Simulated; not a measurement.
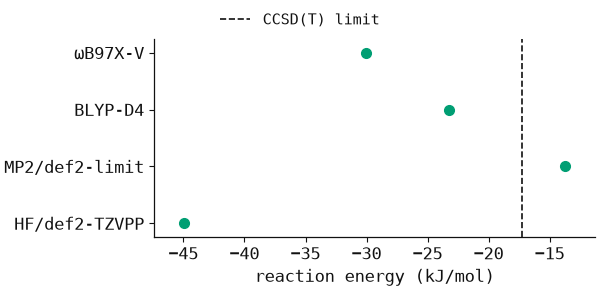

Electronic reaction energy of Sn₂H₆ ([SnH3][SnH3]) + HCl (Cl) → SnH₃Cl ([Cl][SnH3]) + SnH₄ ([SnH4]) (SMILES in brackets) at several levels (functionals in def2-TZVPP unless a basis is named), isolated molecules at PBE0-D4 triple-zeta geometries, minima by their frequencies, no zero-point or thermal terms. The line is frozen-core CCSD(T) at the basis limit (MP2 extrapolated from triple and quadruple zeta, plus CCSD(T) less MP2 in a smaller set). Core potentials past Kr. The limit lies 4.5 kJ/mol from CCSD(T)/def2-TZVPP, so the line itself is uncertain by a part of that.

What do zero-point energy and temperature add?

Zero-point change 1.2 kJ/mol; at 298.15 K and 1 bar the CCSD(T) limit plus thermal terms gives an enthalpy of reaction of −19.5 and a free energy of −16.5 kJ/mol (harmonic PBE0-D4 modes, ideal gas).

Give the values.

```tsv
level	kJ/mol	less CCSD(T) limit
ωB97X-V	−30.0	−12.8
BLYP-D4	−23.3	−6.0
MP2/def2-limit	−13.7	3.5
HF/def2-TZVPP	−44.9	−27.6
CCSD(T) limit	−17.3	0.0
```

Note: outer-core shells are correlated without core-valence functions, which makes the correlated values less sure; spin-orbit coupling is left out, and with Sn it can shift these values.
